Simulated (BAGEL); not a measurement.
# ROHF/cc-pVDZ (density fitting with qzvpp-jkfit) run of C3H7O (SMILES C[CH]OC)

What is the energy change on altering one bond length of C3H7O at ROHF/cc-pVDZ (density fitting with qzvpp-jkfit)? 

The calculation is run with BAGEL 1.2.2.

2 further runs of the same task are left out: 2 set aside as unsound or not needed. Runs told in other sessions of the task aren't counted.

## (1) The molecule

C3H7O has 11 atoms, charge 0, and is taken as a doublet. SMILES: `C[CH]OC`. The shape is that of a GFN2-xTB optimisation. This is one conformer, not always the lowest.

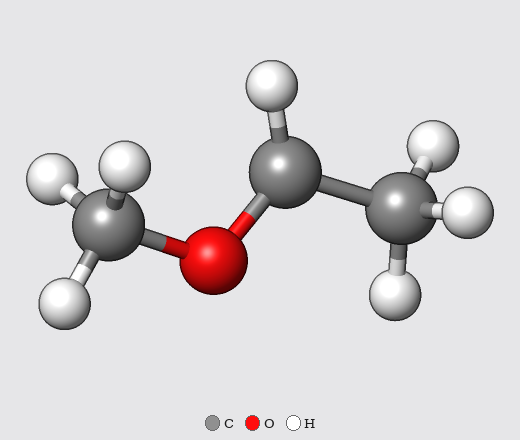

The structure, seen from a chosen angle (carbon grey, oxygen red, hydrogen white).

## (2) A single-point energy at ROHF/cc-pVDZ (density fitting with qzvpp-jkfit)

calc.json

```json
{ "bagel" : [

{
  "title" : "molecule",
  "basis" : "cc-pvdz.json",
  "df_basis" : "qzvpp-jkfit",
  "angstrom" : true,
  "geometry" : [
    { "atom" : "C", "xyz" : [   -1.465970,    1.094390,   -0.183080 ] },
    { "atom" : "C", "xyz" : [   -0.546870,   -0.009760,    0.175450 ] },
    { "atom" : "O", "xyz" : [    0.662680,   -0.026290,   -0.475940 ] },
    { "atom" : "C", "xyz" : [    1.575970,   -0.993290,   -0.037910 ] },
    { "atom" : "H", "xyz" : [   -1.314070,    1.366000,   -1.224700 ] },
    { "atom" : "H", "xyz" : [   -2.500130,    0.786330,   -0.035600 ] },
    { "atom" : "H", "xyz" : [   -1.298790,    1.991910,    0.426630 ] },
    { "atom" : "H", "xyz" : [   -0.592250,   -0.475600,    1.148920 ] },
    { "atom" : "H", "xyz" : [    1.789880,   -0.884470,    1.031950 ] },
    { "atom" : "H", "xyz" : [    1.198630,   -2.006930,   -0.217210 ] },
    { "atom" : "H", "xyz" : [    2.490910,   -0.842280,   -0.608510 ] }
  ]
},
{ "title" : "rohf", "nopen" : 1 },
{ "title" : "print", "file" : "orbitals.molden", "orbitals" : true }

]}
```

The basis set cc-pVDZ is read from a file made from the Basis Set Exchange's data (not shown).

Command:

```
BAGEL_NUM_THREADS=1 BAGEL calc.json > calc.out
```

Output:

```text
* using 1 threads per process

  ===============================================================
  ===============================================================

  *** Geometry ***

  { "atom" : "C", "xyz" : [     -2.770282,      2.068097,     -0.345971 ] },
  { "atom" : "C", "xyz" : [     -1.033435,     -0.018444,      0.331552 ] },
  { "atom" : "O", "xyz" : [      1.252284,     -0.049681,     -0.899396 ] },
  { "atom" : "C", "xyz" : [      2.978152,     -1.877046,     -0.071640 ] },
  { "atom" : "H", "xyz" : [     -2.483232,      2.581366,     -2.314348 ] },
  { "atom" : "H", "xyz" : [     -4.724561,      1.485948,     -0.067274 ] },
  { "atom" : "H", "xyz" : [     -2.454357,      3.764164,      0.806214 ] },
  { "atom" : "H", "xyz" : [     -1.119190,     -0.898754,      2.171144 ] },
  { "atom" : "H", "xyz" : [      3.382383,     -1.671406,      1.950103 ] },
  { "atom" : "H", "xyz" : [      2.265082,     -3.792548,     -0.410467 ] },
  { "atom" : "H", "xyz" : [      4.707138,     -1.591679,     -1.149917 ] },

  Number of auxiliary basis functions:      428

  Since a DF basis is specified, we compute 2- and 3-index integrals:
    o Being stored without compression. Storage requirement is 0.028 GB

  Number of basis functions:       91
  Number of electrons      :       33

    * METHOD: MOLECULE                             0.21

  *** Open-shell HF ***

  === Nuclear Repulsion ===
   125.2760082523

      * DIIS with orbital gradients will be used.

  === ROHF iteration (cc-pvdz.json) ===
      0       -192.32822662          0.02627585           0.09
      1       -192.45787057          0.01300607           0.10
      2       -192.47868679          0.00676780           0.10
      3       -192.48815178          0.00151840           0.10
      4       -192.48866030          0.00049610           0.10
      5       -192.48881849          0.00016367           0.10
      6       -192.48884758          0.00004555           0.10
      7       -192.48887803          0.00001957           0.10
      8       -192.48888345          0.00000820           0.10
      9       -192.48888481          0.00000293           0.10
     10       -192.48888590          0.00000139           0.10
     11       -192.48888597          0.00000069           0.10
     12       -192.48888596          0.00000023           0.10
     13       -192.48888598          0.00000008           0.10
     14       -192.48888597          0.00000004           0.09
     15       -192.48888597          0.00000002           0.10
     16       -192.48888598          0.00000001           0.10
    * SCF iteration converged.

    * S^2 (ROHF) is 0.7500

    * Permanent dipole moment:
           (   -0.055549,     0.261785,    -0.407361) a.u.

    * METHOD: ROHF                                 1.80

    * METHOD: PRINT                                0.02

  ===============================================================
```

Wall time 2.2 s (1 thread of Arm Neoverse V1, shared host); peak memory 0.11 GiB.

## (3) The distorted shape

input.json

```json
{ "bagel" : [

{
  "title" : "molecule",
  "basis" : "cc-pvdz.json",
  "df_basis" : "qzvpp-jkfit",
  "angstrom" : "true",
  "geometry" : [
    { "atom" : "C", "xyz" : [      -1.498053,       1.078069,      -0.343543 ] },
    { "atom" : "C", "xyz" : [      -0.578953,      -0.026081,       0.014987 ] },
    { "atom" : "O", "xyz" : [       0.630597,      -0.042611,      -0.636403 ] },
    { "atom" : "C", "xyz" : [       1.543887,      -1.009611,      -0.198373 ] },
    { "atom" : "H", "xyz" : [      -1.346153,       1.349679,      -1.385163 ] },
    { "atom" : "H", "xyz" : [      -2.532213,       0.770009,      -0.196063 ] },
    { "atom" : "H", "xyz" : [      -1.330873,       1.975589,       0.266167 ] },
    { "atom" : "H", "xyz" : [      -0.624333,      -0.491921,       0.988457 ] },
    { "atom" : "H", "xyz" : [       1.789880,      -0.884470,       1.031950 ] },
    { "atom" : "H", "xyz" : [       1.166547,      -2.023251,      -0.377673 ] },
    { "atom" : "H", "xyz" : [       2.458827,      -0.858601,      -0.768973 ] }
  ]
},

{
  "title" : "rohf",
  "nopen" : 1
},

{
  "title" : "print",
  "file" : "orbitals.molden",
  "orbitals" : "true"
}

]}
```

The basis set cc-pVDZ is read from a file made from the Basis Set Exchange's data (not shown).

Command:

```
BAGEL_NUM_THREADS=1 BAGEL input.json > input.out
```

Output:

```text
* using 1 threads per process

  ===============================================================
  ===============================================================

  *** Geometry ***

  { "atom" : "C", "xyz" : [     -2.830910,      2.037255,     -0.649202 ] },
  { "atom" : "C", "xyz" : [     -1.094063,     -0.049286,      0.028321 ] },
  { "atom" : "O", "xyz" : [      1.191656,     -0.080523,     -1.202627 ] },
  { "atom" : "C", "xyz" : [      2.917524,     -1.907888,     -0.374871 ] },
  { "atom" : "H", "xyz" : [     -2.543860,      2.550524,     -2.617579 ] },
  { "atom" : "H", "xyz" : [     -4.785189,      1.455106,     -0.370505 ] },
  { "atom" : "H", "xyz" : [     -2.514985,      3.733322,      0.502983 ] },
  { "atom" : "H", "xyz" : [     -1.179818,     -0.929596,      1.867913 ] },
  { "atom" : "H", "xyz" : [      3.382383,     -1.671406,      1.950103 ] },
  { "atom" : "H", "xyz" : [      2.204454,     -3.823390,     -0.713699 ] },
  { "atom" : "H", "xyz" : [      4.646510,     -1.622521,     -1.453148 ] },

  Number of auxiliary basis functions:      428

  Since a DF basis is specified, we compute 2- and 3-index integrals:
    o Being stored without compression. Storage requirement is 0.028 GB

  Number of basis functions:       91
  Number of electrons      :       33

    * METHOD: MOLECULE                             0.21

  *** Open-shell HF ***

  === Nuclear Repulsion ===
   124.6790173180

      * DIIS with orbital gradients will be used.

  === ROHF iteration (cc-pvdz.json) ===
      0       -192.31427236          0.02600888           0.11
      1       -192.44298180          0.01322974           0.11
      2       -192.46457520          0.00702195           0.10
      3       -192.47483463          0.00151234           0.10
      4       -192.47536337          0.00050632           0.10
      5       -192.47552749          0.00016679           0.09
      6       -192.47555751          0.00004327           0.10
      7       -192.47558898          0.00001848           0.10
      8       -192.47559441          0.00000829           0.10
      9       -192.47559551          0.00000299           0.10
     10       -192.47559656          0.00000139           0.10
     11       -192.47559663          0.00000067           0.10
     12       -192.47559662          0.00000022           0.10
     13       -192.47559663          0.00000009           0.10
     14       -192.47559663          0.00000004           0.10
     15       -192.47559663          0.00000002           0.10
     16       -192.47559664          0.00000001           0.11
    * SCF iteration converged.

    * S^2 (ROHF) is 0.7500

    * Permanent dipole moment:
           (   -0.015072,     0.259895,    -0.331766) a.u.

    * METHOD: ROHF                                 1.85

    * METHOD: PRINT                                0.02

  ===============================================================
```

Run time: 2.2 s. Hardware: 1 thread of Arm Neoverse V1, shared host; peak memory 0.11 GiB.

## (4) Results

Level: ROHF/cc-pVDZ (density fitting with qzvpp-jkfit).

```
                                                         quantity          value
                                        first shape: total energy  -192.48889 Eh
                                       first shape: dipole moment         1.24 D
                                                first shape: ⟨S²⟩          0.750
                                    distorted shape: total energy  -192.47560 Eh
                                   distorted shape: dipole moment         1.07 D
                                            distorted shape: ⟨S²⟩          0.750
energy change with the C4–H9 bond stretched from 1.096 to 1.261 Å       0.362 eV
```

What this shows: With the C4–H9 bond stretched from 1.096 to 1.261 Å the energy rises by 0.36 eV (34.9 kJ/mol). The first shape isn't relaxed at this level, so the change isn't measured from a minimum.
